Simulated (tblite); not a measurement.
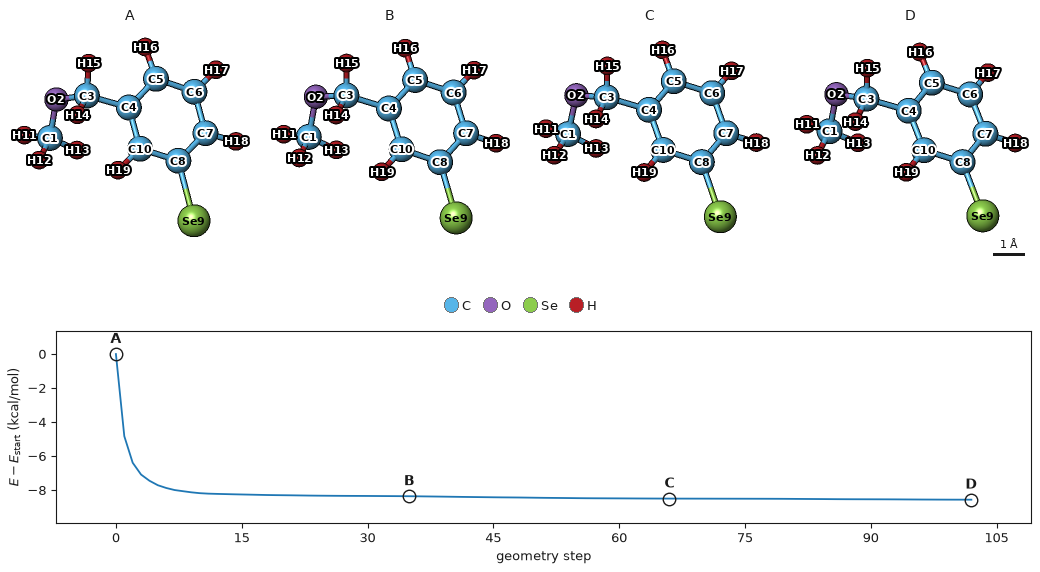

Frames of a relaxation of C$_{8}$H$_{9}$OSe (charge −1), marked on the history of the run. A ball-and-stick model, seen at a tilt.

Theory: tblite 0.8.0, GFN2-xTB geometry optimisation, gas phase. 

**What happens along the run?**

The largest moves after the best rigid fit, 0.40 Å, are those of H11 and H19. By element the largest moves are H 0.40 Å, Se 0.40 Å, C 0.26 Å, O 0.17 Å. Some distances before and after: C8–Se9 2.011 → 1.878 Å, O2–C3 1.365 → 1.423 Å, C1–O2 1.367 → 1.404 Å, C8–C10 1.369 → 1.392 Å. Bond angles that change, for instance: O2–C3–H15 109.7° → 104.5°, C8–C7–H18 124.1° → 119.0°, C6–C7–H18 115.7° → 120.7°. After 102 geometry steps the energy has fallen by 8.56 kcal/mol. Cost: 0.64 s on 1 thread of Arm Neoverse V2, on a shared host. From step 0 to 35: H19 moves most (0.14 Å), energy −8.35 kcal/mol. From step 35 to 66: H11 moves most (0.23 Å), energy −0.14 kcal/mol. From step 66 to 102: H13 moves most (0.23 Å), energy −0.06 kcal/mol.

```
step  E − E(0), kcal/mol
   0                0.00
   1               -4.83
   2               -6.39
   3               -7.08
   4               -7.44
   5               -7.71
   6               -7.87
   7               -7.99
   8               -8.06
   9               -8.12
  10               -8.17
  15               -8.25
  20               -8.29
  25               -8.32
  29               -8.34
  34               -8.35
  39               -8.38
  44               -8.41
  49               -8.43
  54               -8.46
  58               -8.48
  63               -8.49
  68               -8.49
  73               -8.50
  78               -8.50
  83               -8.52
  87               -8.53
  92               -8.54
  97               -8.55
 102               -8.56
```
